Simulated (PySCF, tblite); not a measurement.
# C₈H₁₈NO radical, a radical with neighbours: infrared bands and interaction energy, part 2 of 4

tblite 0.8.0 and PySCF 2.14.0. Atoms count from 0, parts from 1. Earlier steps stand in the parts before.

## 4. Interaction energy: PBE0-D3(BJ)/def2-SVP

The job: settings as JSON, then the geometry in Å.

```
{"job": {"kind": "inter", "xc": "PBE0", "basis": "def2-SVP", "disp": "d3bj", "pairs": false}, "charge": 0, "multiplicity": 2, "parts": [{"atoms": "0-17", "charge": 0, "multiplicity": 2}, {"atoms": "18-27", "charge": 0, "multiplicity": 1}]}
C     -0.704464    -0.973099    -0.354798
C      0.216185     0.142468     0.145446
C      0.782516    -0.222764     1.515750
C     -0.552636     1.460400     0.228892
C      1.372429     0.303603    -0.869086
N      2.181810    -0.837112    -0.938408
H     -1.540104    -1.112528     0.327621
H     -0.145372    -1.903073    -0.428396
H     -1.102228    -0.732366    -1.339231
H      1.387555     0.593963     1.901020
H     -0.022877    -0.418119     2.220095
H      1.403054    -1.110428     1.430875
H     -0.975186     1.722302    -0.739397
H      0.104655     2.266394     0.547575
H     -1.366095     1.376088     0.946146
H      1.989827     1.151592    -0.510466
H      0.973744     0.623530    -1.846040
H      2.608579    -0.931373    -1.857606
C      4.603284    -0.139882     0.477704
C      4.151385     1.058577     1.248758
C      4.369710     0.989871     2.737689
O      3.618969     2.006521     0.714105
H      5.128626    -0.862026     1.092990
H      3.690635    -0.609298     0.043781
H      5.218836     0.163927    -0.366465
H      3.858836     0.115755     3.136487
H      3.993094     1.887257     3.221334
H      5.433234     0.885534     2.943468
```

Method: PBE0-D3(BJ)/def2-SVP interaction energy, counterpoise and uncorrected, gas phase.

Log:

```text
part 1, own basis, geometry of the cluster
coarse grid: 13936 points
cycle   1  E = -251.8663021855  dE =  3.637e-01  |g| = 2.984e-01  |ddm| = 2.893e+00
cycle   2  E = -251.8661923924  dE =  1.098e-04  |g| = 3.215e-01  |ddm| = 7.722e-01
cycle   3  E = -251.9207478973  dE = -5.456e-02  |g| = 2.717e-02  |ddm| = 4.106e-01
cycle   4  E = -251.9211189772  dE = -3.711e-04  |g| = 1.838e-02  |ddm| = 5.112e-02
cycle   5  E = -251.9212945071  dE = -1.755e-04  |g| = 4.506e-03  |ddm| = 2.388e-02
cycle   6  E = -251.9213085670  dE = -1.406e-05  |g| = 1.143e-03  |ddm| = 6.917e-03
cycle   7  E = -251.9213094269  dE = -8.598e-07  |g| = 7.495e-04  |ddm| = 2.225e-03
final grid: 131496 points
cycle   8  E = -251.9565532847  dE = -4.680e-05  |g| = 6.448e-03  |ddm| = 2.976e-02
cycle   9  E = -251.9565458295  dE =  7.455e-06  |g| = 7.500e-03  |ddm| = 1.560e-02
cycle  10  E = -251.9565756714  dE = -2.984e-05  |g| = 5.188e-04  |ddm| = 8.643e-03
cycle  11  E = -251.9565757888  dE = -1.174e-07  |g| = 1.489e-04  |ddm| = 6.702e-04
cycle  12  E = -251.9565757999  dE = -1.112e-08  |g| = 3.040e-05  |ddm| = 1.754e-04
cycle  13  E = -251.9565758006  dE = -6.868e-10  |g| = 1.499e-05  |ddm| = 7.265e-05
converged SCF energy = -251.9565758006

part 2, own basis, geometry of the cluster
coarse grid: 8064 points
cycle   1  E = -192.6209568112  dE =  3.965e-01  |g| = 7.780e-01  |ddm| = 3.084e+00
cycle   2  E = -192.2407338614  dE =  3.802e-01  |g| = 1.583e+00  |ddm| = 3.541e+00
cycle   3  E = -192.7443816030  dE = -5.036e-01  |g| = 1.491e-01  |ddm| = 2.788e+00
cycle   4  E = -192.7496003046  dE = -5.219e-03  |g| = 4.670e-02  |ddm| = 1.752e-01
cycle   5  E = -192.7501181606  dE = -5.179e-04  |g| = 5.960e-03  |ddm| = 4.345e-02
cycle   6  E = -192.7501245439  dE = -6.383e-06  |g| = 2.245e-03  |ddm| = 6.078e-03
final grid: 77064 points
cycle   7  E = -192.7839769599  dE =  2.386e-06  |g| = 1.285e-02  |ddm| = 2.163e-02
cycle   8  E = -192.7838839700  dE =  9.299e-05  |g| = 2.522e-02  |ddm| = 3.406e-02
cycle   9  E = -192.7840100903  dE = -1.261e-04  |g| = 1.712e-03  |ddm| = 2.435e-02
cycle  10  E = -192.7840107473  dE = -6.570e-07  |g| = 9.176e-05  |ddm| = 1.538e-03
cycle  11  E = -192.7840107495  dE = -2.191e-09  |g| = 2.595e-05  |ddm| = 1.962e-04
cycle  12  E = -192.7840107497  dE = -1.788e-10  |g| = 6.699e-06  |ddm| = 5.020e-05
converged SCF energy = -192.7840107497

part 1, own basis, relaxed alone
coarse grid: 13936 points
cycle   1  E = -251.8666230835  dE =  3.752e-01  |g| = 3.030e-01  |ddm| = 2.893e+00
cycle   2  E = -251.8643802492  dE =  2.243e-03  |g| = 3.325e-01  |ddm| = 8.162e-01
cycle   3  E = -251.9227591927  dE = -5.838e-02  |g| = 2.770e-02  |ddm| = 4.346e-01
cycle   4  E = -251.9231283424  dE = -3.691e-04  |g| = 1.890e-02  |ddm| = 4.934e-02
cycle   5  E = -251.9233104598  dE = -1.821e-04  |g| = 4.247e-03  |ddm| = 2.424e-02
cycle   6  E = -251.9233232685  dE = -1.281e-05  |g| = 1.044e-03  |ddm| = 6.368e-03
cycle   7  E = -251.9233241313  dE = -8.628e-07  |g| = 5.709e-04  |ddm| = 2.113e-03
final grid: 131496 points
cycle   8  E = -251.9578577687  dE = -4.829e-05  |g| = 6.516e-03  |ddm| = 2.875e-02
cycle   9  E = -251.9578502172  dE =  7.552e-06  |g| = 7.584e-03  |ddm| = 1.587e-02
cycle  10  E = -251.9578806720  dE = -3.045e-05  |g| = 4.776e-04  |ddm| = 8.878e-03
cycle  11  E = -251.9578807715  dE = -9.957e-08  |g| = 1.440e-04  |ddm| = 6.210e-04
cycle  12  E = -251.9578807823  dE = -1.078e-08  |g| = 2.974e-05  |ddm| = 1.613e-04
cycle  13  E = -251.9578807831  dE = -8.205e-10  |g| = 1.324e-05  |ddm| = 7.750e-05
converged SCF energy = -251.9578807831

part 2, own basis, relaxed alone
coarse grid: 8064 points
cycle   1  E = -192.6244858223  dE =  4.024e-01  |g| = 7.719e-01  |ddm| = 3.091e+00
cycle   2  E = -192.2684632198  dE =  3.560e-01  |g| = 1.546e+00  |ddm| = 3.614e+00
cycle   3  E = -192.7458523831  dE = -4.774e-01  |g| = 1.464e-01  |ddm| = 2.833e+00
cycle   4  E = -192.7508844702  dE = -5.032e-03  |g| = 4.449e-02  |ddm| = 1.703e-01
cycle   5  E = -192.7513510783  dE = -4.666e-04  |g| = 5.770e-03  |ddm| = 4.233e-02
cycle   6  E = -192.7513570300  dE = -5.952e-06  |g| = 2.246e-03  |ddm| = 5.696e-03
final grid: 77064 points
cycle   7  E = -192.7852310522  dE = -1.317e-06  |g| = 1.229e-02  |ddm| = 2.106e-02
cycle   8  E = -192.7851492911  dE =  8.176e-05  |g| = 2.378e-02  |ddm| = 3.298e-02
cycle   9  E = -192.7852613085  dE = -1.120e-04  |g| = 1.693e-03  |ddm| = 2.374e-02
cycle  10  E = -192.7852619456  dE = -6.371e-07  |g| = 9.071e-05  |ddm| = 1.560e-03
cycle  11  E = -192.7852619477  dE = -2.101e-09  |g| = 2.553e-05  |ddm| = 1.991e-04
cycle  12  E = -192.7852619478  dE = -1.723e-10  |g| = 6.928e-06  |ddm| = 5.719e-05
converged SCF energy = -192.7852619478

cluster
final grid: 208560 points
cycle   1  E = -444.7435224404  dE = -1.765e-02  |g| = 2.036e-02  |ddm| = 6.718e-01
cycle   2  E = -444.7439276170  dE = -4.052e-04  |g| = 1.454e-02  |ddm| = 8.334e-02
cycle   3  E = -444.7440176859  dE = -9.007e-05  |g| = 8.432e-03  |ddm| = 2.215e-02
cycle   4  E = -444.7440474492  dE = -2.976e-05  |g| = 4.087e-03  |ddm| = 1.287e-02
cycle   5  E = -444.7440563132  dE = -8.864e-06  |g| = 1.111e-03  |ddm| = 6.145e-03
cycle   6  E = -444.7440577210  dE = -1.408e-06  |g| = 4.640e-04  |ddm| = 2.485e-03
cycle   7  E = -444.7440582926  dE = -5.717e-07  |g| = 3.020e-04  |ddm| = 1.919e-03
cycle   8  E = -444.7440584705  dE = -1.779e-07  |g| = 1.316e-04  |ddm| = 1.041e-03
cycle   9  E = -444.7440585264  dE = -5.590e-08  |g| = 6.058e-05  |ddm| = 7.358e-04
cycle  10  E = -444.7440585337  dE = -7.326e-09  |g| = 2.843e-05  |ddm| = 2.790e-04
cycle  11  E = -444.7440585349  dE = -1.178e-09  |g| = 1.091e-05  |ddm| = 1.099e-04
cycle  12  E = -444.7440585350  dE = -1.081e-10  |g| = 4.708e-06  |ddm| = 2.968e-05
converged SCF energy = -444.7440585350

part 1 in the basis of the cluster
final grid: 208560 points
cycle   1  E = -251.9587388077  dE = -2.162e-03  |g| = 6.137e-03  |ddm| = 2.905e-01
cycle   2  E = -251.9587638009  dE = -2.499e-05  |g| = 5.336e-03  |ddm| = 2.945e-02
cycle   3  E = -251.9587776274  dE = -1.383e-05  |g| = 1.333e-03  |ddm| = 9.028e-03
cycle   4  E = -251.9587791134  dE = -1.486e-06  |g| = 3.909e-04  |ddm| = 3.116e-03
cycle   5  E = -251.9587793379  dE = -2.245e-07  |g| = 2.235e-04  |ddm| = 8.391e-04
cycle   6  E = -251.9587795632  dE = -2.253e-07  |g| = 1.206e-04  |ddm| = 1.387e-03
cycle   7  E = -251.9587796216  dE = -5.843e-08  |g| = 4.748e-05  |ddm| = 8.715e-04
cycle   8  E = -251.9587796254  dE = -3.728e-09  |g| = 2.012e-05  |ddm| = 1.886e-04
cycle   9  E = -251.9587796259  dE = -5.596e-10  |g| = 4.266e-06  |ddm| = 9.108e-05
converged SCF energy = -251.9587796259

part 2 in the basis of the cluster
final grid: 208560 points
cycle   1  E = -192.7866264697  dE = -2.599e-03  |g| = 1.036e-02  |ddm| = 4.504e-01
cycle   2  E = -192.7866328705  dE = -6.401e-06  |g| = 1.343e-02  |ddm| = 4.718e-02
cycle   3  E = -192.7866654256  dE = -3.256e-05  |g| = 3.834e-03  |ddm| = 1.819e-02
cycle   4  E = -192.7866681316  dE = -2.706e-06  |g| = 1.210e-03  |ddm| = 4.358e-03
cycle   5  E = -192.7866685055  dE = -3.738e-07  |g| = 8.215e-05  |ddm| = 1.621e-03
cycle   6  E = -192.7866685072  dE = -1.765e-09  |g| = 1.929e-05  |ddm| = 1.548e-04
cycle   7  E = -192.7866685073  dE = -1.262e-10  |g| = 8.315e-06  |ddm| = 3.945e-05
converged SCF energy = -192.7866685073

Interaction energy (kcal/mol)
  counterpoise       -2.426
  uncorrected        -5.466
  dispersion part    -3.298
  deformation         1.601
  binding            -0.825

Decomposition of the uncorrected value (kcal/mol)
  electrostatic     -11.532
  Pauli              20.779
  orbital           -11.414
  dispersion         -3.298

Charge of each part in the cluster: 0.005 -0.005
```

Wall time 3.9 min (1 thread of Arm Neoverse N1, shared host); peak memory 0.87 GiB.

Contacts at this geometry (a selection, picked against the atoms' radii; other short pairs can be missing):

```tsv
atoms	distance (Å)	kind (by distance and angle)	angle (°)
H23···N5	1.81	weak hydrogen bond	161
H15···O21	2.21	weak hydrogen bond	152
```

The decomposition goes in steps from the parts' own densities: electrostatics between them unchanged, then the rise on making their orbitals orthogonal (called Pauli here; it holds the exchange-correlation between the parts too, so it can be small or negative at long range), then orbital relaxation, then the dispersion term. Charges of the parts share the cluster's density out in proportion to the parts' own densities.

The SCF energies in the log hold no dispersion term; the tabulated energies do.

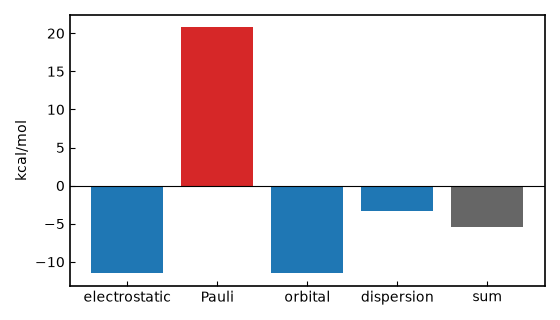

The terms of the uncorrected interaction energy.

The parts:

```tsv
part	SMILES	deformation (kcal/mol)	HOMO alone (eV)	charge in the cluster (e)
1	CC(C)(C)C[NH]	0.81	-7.24	0.005
2	CC(C)=O	0.79	-7.07	-0.005
```

## 5. Counterpoise and decomposition: B3LYP-D3(BJ)/def2-SVP

Same as in step 4 but for these lines:

```diff
@@ -1,2 +1,2 @@
-{"job": {"kind": "inter", "xc": "PBE0", "basis": "def2-SVP", "disp": "d3bj", "pairs": false}, "charge": 0, "multiplicity": 2, "parts": [{"atoms": "0-17", "charge": 0, "multiplicity": 2}, {"atoms": "18-27", "charge": 0, "multiplicity": 1}]}
+{"job": {"kind": "inter", "xc": "B3LYP", "basis": "def2-SVP", "disp": "d3bj"}, "charge": 0, "multiplicity": 2, "parts": [{"atoms": "0-17", "charge": 0, "multiplicity": 2}, {"atoms": "18-27", "charge": 0, "multiplicity": 1}]}
 C     -0.704464    -0.973099    -0.354798
```

With the program's defaults for keys left out, this is: B3LYP-D3(BJ)/def2-SVP interaction energy, counterpoise and uncorrected, gas phase.

Log:

```text
part 1, own basis, geometry of the cluster
coarse grid: 13936 points
cycle   1  E = -252.1468949942  dE =  3.370e-01  |g| = 3.372e-01  |ddm| = 2.915e+00
cycle   2  E = -252.1277700220  dE =  1.912e-02  |g| = 4.012e-01  |ddm| = 9.442e-01
cycle   3  E = -252.2144967435  dE = -8.673e-02  |g| = 3.013e-02  |ddm| = 5.298e-01
cycle   4  E = -252.2148291317  dE = -3.324e-04  |g| = 2.100e-02  |ddm| = 5.504e-02
cycle   5  E = -252.2150478109  dE = -2.187e-04  |g| = 4.270e-03  |ddm| = 2.531e-02
cycle   6  E = -252.2150593003  dE = -1.149e-05  |g| = 1.146e-03  |ddm| = 6.317e-03
cycle   7  E = -252.2150599973  dE = -6.970e-07  |g| = 8.522e-04  |ddm| = 2.348e-03
final grid: 131496 points
cycle   8  E = -252.2625793154  dE = -5.085e-05  |g| = 4.994e-03  |ddm| = 2.953e-02
cycle   9  E = -252.2625715807  dE =  7.735e-06  |g| = 6.289e-03  |ddm| = 1.263e-02
cycle  10  E = -252.2625927394  dE = -2.116e-05  |g| = 4.281e-04  |ddm| = 7.337e-03
cycle  11  E = -252.2625928177  dE = -7.831e-08  |g| = 1.359e-04  |ddm| = 5.852e-04
cycle  12  E = -252.2625928264  dE = -8.742e-09  |g| = 2.340e-05  |ddm| = 1.592e-04
cycle  13  E = -252.2625928267  dE = -2.871e-10  |g| = 1.152e-05  |ddm| = 5.025e-05
converged SCF energy = -252.2625928267

part 2, own basis, geometry of the cluster
coarse grid: 8064 points
cycle   1  E = -192.8212820661  dE =  3.949e-01  |g| = 8.354e-01  |ddm| = 3.124e+00
cycle   2  E = -192.3085880160  dE =  5.127e-01  |g| = 1.783e+00  |ddm| = 4.569e+00
cycle   3  E = -192.9596336611  dE = -6.510e-01  |g| = 1.909e-01  |ddm| = 3.780e+00
cycle   4  E = -192.9681899637  dE = -8.556e-03  |g| = 6.084e-02  |ddm| = 2.284e-01
cycle   5  E = -192.9690790736  dE = -8.891e-04  |g| = 7.266e-03  |ddm| = 5.385e-02
cycle   6  E = -192.9690890653  dE = -9.992e-06  |g| = 2.630e-03  |ddm| = 7.451e-03
final grid: 77064 points
cycle   7  E = -193.0107906489  dE = -1.454e-05  |g| = 7.780e-03  |ddm| = 2.125e-02
cycle   8  E = -193.0107551096  dE =  3.554e-05  |g| = 1.543e-02  |ddm| = 2.112e-02
cycle   9  E = -193.0108028584  dE = -4.775e-05  |g| = 1.786e-03  |ddm| = 1.569e-02
cycle  10  E = -193.0108035422  dE = -6.837e-07  |g| = 7.918e-05  |ddm| = 1.564e-03
cycle  11  E = -193.0108035439  dE = -1.684e-09  |g| = 2.353e-05  |ddm| = 1.789e-04
cycle  12  E = -193.0108035440  dE = -1.587e-10  |g| = 5.145e-06  |ddm| = 4.583e-05
converged SCF energy = -193.0108035440

part 1, own basis, relaxed alone
coarse grid: 13936 points
cycle   1  E = -252.1468847973  dE =  3.483e-01  |g| = 3.418e-01  |ddm| = 2.916e+00
cycle   2  E = -252.1244115867  dE =  2.247e-02  |g| = 4.133e-01  |ddm| = 9.928e-01
cycle   3  E = -252.2164463344  dE = -9.203e-02  |g| = 3.070e-02  |ddm| = 5.589e-01
cycle   4  E = -252.2167858864  dE = -3.396e-04  |g| = 2.139e-02  |ddm| = 5.368e-02
cycle   5  E = -252.2170094361  dE = -2.235e-04  |g| = 3.999e-03  |ddm| = 2.598e-02
cycle   6  E = -252.2170199640  dE = -1.053e-05  |g| = 9.312e-04  |ddm| = 6.019e-03
cycle   7  E = -252.2170206297  dE = -6.657e-07  |g| = 5.637e-04  |ddm| = 2.021e-03
final grid: 131496 points
cycle   8  E = -252.2637165214  dE = -5.227e-05  |g| = 4.998e-03  |ddm| = 2.911e-02
cycle   9  E = -252.2637092191  dE =  7.302e-06  |g| = 6.233e-03  |ddm| = 1.283e-02
cycle  10  E = -252.2637300362  dE = -2.082e-05  |g| = 3.709e-04  |ddm| = 7.454e-03
cycle  11  E = -252.2637300945  dE = -5.825e-08  |g| = 1.313e-04  |ddm| = 5.235e-04
cycle  12  E = -252.2637301028  dE = -8.294e-09  |g| = 2.303e-05  |ddm| = 1.363e-04
cycle  13  E = -252.2637301031  dE = -3.204e-10  |g| = 8.957e-06  |ddm| = 4.935e-05
converged SCF energy = -252.2637301031

part 2, own basis, relaxed alone
coarse grid: 8064 points
cycle   1  E = -192.8247710866  dE =  4.005e-01  |g| = 8.297e-01  |ddm| = 3.131e+00
cycle   2  E = -192.3442326323  dE =  4.805e-01  |g| = 1.742e+00  |ddm| = 4.670e+00
cycle   3  E = -192.9612606114  dE = -6.170e-01  |g| = 1.873e-01  |ddm| = 3.844e+00
cycle   4  E = -192.9695017502  dE = -8.241e-03  |g| = 5.767e-02  |ddm| = 2.214e-01
cycle   5  E = -192.9702953247  dE = -7.936e-04  |g| = 7.013e-03  |ddm| = 5.121e-02
cycle   6  E = -192.9703045098  dE = -9.185e-06  |g| = 2.639e-03  |ddm| = 6.824e-03
final grid: 77064 points
cycle   7  E = -193.0121187969  dE = -1.880e-05  |g| = 7.399e-03  |ddm| = 2.156e-02
cycle   8  E = -193.0120891243  dE =  2.967e-05  |g| = 1.423e-02  |ddm| = 1.999e-02
cycle   9  E = -193.0121298229  dE = -4.070e-05  |g| = 1.814e-03  |ddm| = 1.507e-02
cycle  10  E = -193.0121305175  dE = -6.946e-07  |g| = 7.814e-05  |ddm| = 1.642e-03
cycle  11  E = -193.0121305192  dE = -1.656e-09  |g| = 2.190e-05  |ddm| = 1.804e-04
cycle  12  E = -193.0121305193  dE = -1.333e-10  |g| = 5.457e-06  |ddm| = 5.384e-05
converged SCF energy = -193.0121305193

cluster
final grid: 208560 points
cycle   1  E = -445.2741506804  dE = -1.896e-02  |g| = 1.997e-02  |ddm| = 7.437e-01
cycle   2  E = -445.2744599203  dE = -3.092e-04  |g| = 1.570e-02  |ddm| = 7.846e-02
cycle   3  E = -445.2745679271  dE = -1.080e-04  |g| = 7.728e-03  |ddm| = 2.285e-02
cycle   4  E = -445.2745898325  dE = -2.191e-05  |g| = 4.297e-03  |ddm| = 1.177e-02
cycle   5  E = -445.2745981707  dE = -8.338e-06  |g| = 1.066e-03  |ddm| = 6.048e-03
cycle   6  E = -445.2745990848  dE = -9.140e-07  |g| = 3.518e-04  |ddm| = 2.128e-03
cycle   7  E = -445.2745993050  dE = -2.202e-07  |g| = 2.380e-04  |ddm| = 1.186e-03
cycle   8  E = -445.2745993864  dE = -8.142e-08  |g| = 8.928e-05  |ddm| = 7.002e-04
cycle   9  E = -445.2745994040  dE = -1.762e-08  |g| = 4.162e-05  |ddm| = 3.720e-04
cycle  10  E = -445.2745994073  dE = -3.306e-09  |g| = 2.009e-05  |ddm| = 1.818e-04
cycle  11  E = -445.2745994078  dE = -5.047e-10  |g| = 8.872e-06  |ddm| = 6.926e-05
converged SCF energy = -445.2745994078

part 1 in the basis of the cluster
final grid: 208560 points
cycle   1  E = -252.2651623407  dE = -2.566e-03  |g| = 7.095e-03  |ddm| = 3.415e-01
cycle   2  E = -252.2651766420  dE = -1.430e-05  |g| = 7.676e-03  |ddm| = 3.155e-02
cycle   3  E = -252.2652050650  dE = -2.842e-05  |g| = 1.226e-03  |ddm| = 1.198e-02
cycle   4  E = -252.2652063995  dE = -1.335e-06  |g| = 5.070e-04  |ddm| = 3.015e-03
cycle   5  E = -252.2652066529  dE = -2.534e-07  |g| = 2.223e-04  |ddm| = 9.100e-04
cycle   6  E = -252.2652068361  dE = -1.831e-07  |g| = 1.249e-04  |ddm| = 1.273e-03
cycle   7  E = -252.2652068878  dE = -5.171e-08  |g| = 5.037e-05  |ddm| = 8.683e-04
cycle   8  E = -252.2652068903  dE = -2.509e-09  |g| = 1.680e-05  |ddm| = 1.350e-04
cycle   9  E = -252.2652068906  dE = -3.613e-10  |g| = 4.329e-06  |ddm| = 7.202e-05
converged SCF energy = -252.2652068906

part 2 in the basis of the cluster
final grid: 208560 points
cycle   1  E = -193.0138659076  dE = -3.043e-03  |g| = 1.187e-02  |ddm| = 5.157e-01
cycle   2  E = -193.0138457805  dE =  2.013e-05  |g| = 1.812e-02  |ddm| = 5.126e-02
cycle   3  E = -193.0139061683  dE = -6.039e-05  |g| = 4.277e-03  |ddm| = 2.383e-02
cycle   4  E = -193.0139096439  dE = -3.476e-06  |g| = 1.229e-03  |ddm| = 4.479e-03
cycle   5  E = -193.0139100338  dE = -3.899e-07  |g| = 1.067e-04  |ddm| = 1.755e-03
cycle   6  E = -193.0139100365  dE = -2.695e-09  |g| = 1.793e-05  |ddm| = 1.917e-04
cycle   7  E = -193.0139100366  dE = -9.379e-11  |g| = 7.057e-06  |ddm| = 3.392e-05
converged SCF energy = -193.0139100366

Interaction energy (kcal/mol)
  counterpoise       -2.353
  uncorrected        -5.928
  dispersion part    -5.187
  deformation         1.547
  binding            -0.806

Decomposition of the uncorrected value (kcal/mol)
  electrostatic     -11.676
  Pauli              23.113
  orbital           -12.177
  dispersion         -5.187

Charge of each part in the cluster: 0.003 -0.003
```

Run time: 3.9 min. Hardware: 1 thread of Arm Neoverse N1, shared host; peak memory 0.87 GiB.

In short: -2.35 kcal/mol with counterpoise, basis-set superposition error 3.58.

[end of part 2 of 4]
